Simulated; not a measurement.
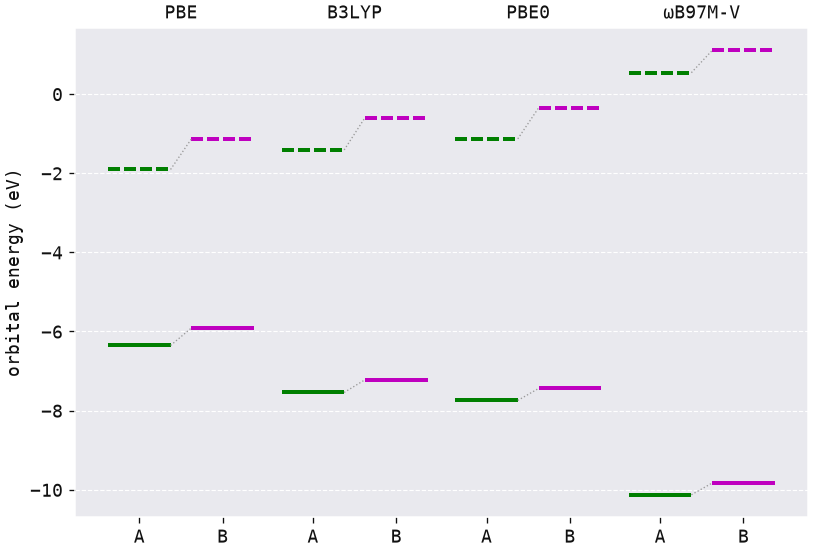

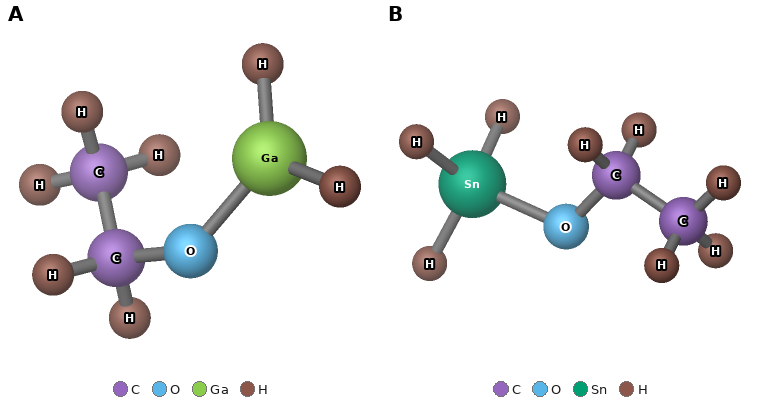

One change: A, C₂H₇GaO (SMILES CC[O][GaH2]), becomes B, C₂H₈OSn (SMILES CC[O][SnH3]). GaH₂ on O is replaced by SnH₃. HOMO (solid) and LUMO (dashed) computed in def2-TZVPP at PBE0-D4/def2-TZVP geometries, both minima by their frequencies, gas phase. Empty levels above zero depend strongly on the basis.

Question: What does the change do to HOMO and LUMO?

Answer: PBE: the HOMO rises by 0.44 eV, the LUMO rises by 0.77 eV, and the separation goes from 4.45 to 4.78 eV. B3LYP: the HOMO rises by 0.32 eV, the LUMO rises by 0.82 eV, and the separation goes from 6.13 to 6.62 eV. PBE0: the HOMO rises by 0.30 eV, the LUMO rises by 0.78 eV, and the separation goes from 6.61 to 7.09 eV. ωB97M-V: the HOMO rises by 0.30 eV, the LUMO rises by 0.56 eV, and the separation goes from 10.67 to 10.93 eV.

Question: Do the functionals agree on the effect?

Answer: They agree on the direction for both levels; the HOMO shift lies between 0.30 and 0.44 eV and the LUMO shift between 0.56 and 0.82 eV, while the separations themselves differ by up to 6.2 eV between functionals.

Note: core potentials past krypton; spin-orbit coupling is left out, and with Sn it can shift these values; one conformer of each flexible molecule.
